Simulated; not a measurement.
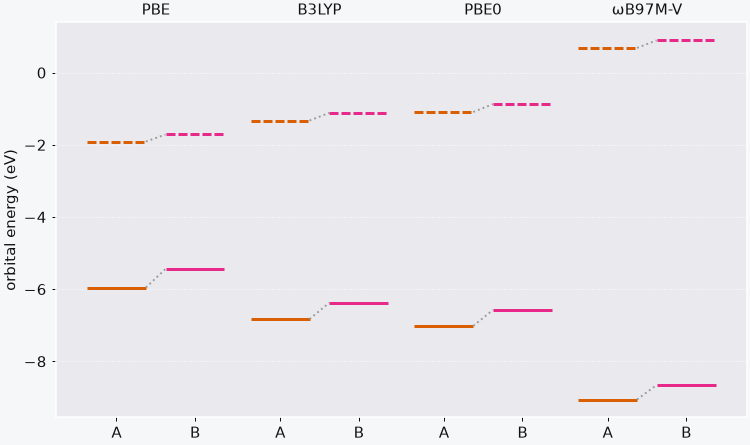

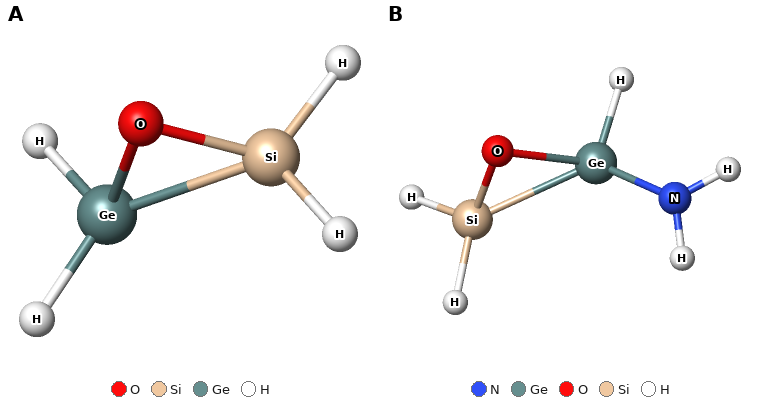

One change: A, GeSiH₄O (SMILES [O]1[SiH2][GeH2]1), becomes B, GeSiNH₅O (SMILES [NH2][Ge@@H]1[O][SiH2]1). H on Ge is replaced by NH₂. HOMO (solid) and LUMO (dashed) computed in def2-TZVPP at PBE0-D4/def2-TZVP geometries, both minima by their frequencies, gas phase. Empty levels above zero depend strongly on the basis.

What does the change do to HOMO and LUMO?

PBE: the HOMO rises by 0.52 eV, the LUMO rises by 0.20 eV, and the separation goes from 4.05 to 3.73 eV. B3LYP: the HOMO rises by 0.45 eV, the LUMO rises by 0.21 eV, and the separation goes from 5.50 to 5.26 eV. PBE0: the HOMO rises by 0.44 eV, the LUMO rises by 0.22 eV, and the separation goes from 5.93 to 5.71 eV. ωB97M-V: the HOMO rises by 0.41 eV, the LUMO rises by 0.21 eV, and the separation goes from 9.75 to 9.55 eV.

Do the functionals agree on the effect?

They agree on the direction for both levels; the HOMO shift lies between 0.41 and 0.52 eV and the LUMO shift between 0.20 and 0.22 eV, while the separations themselves differ by up to 5.8 eV between functionals.
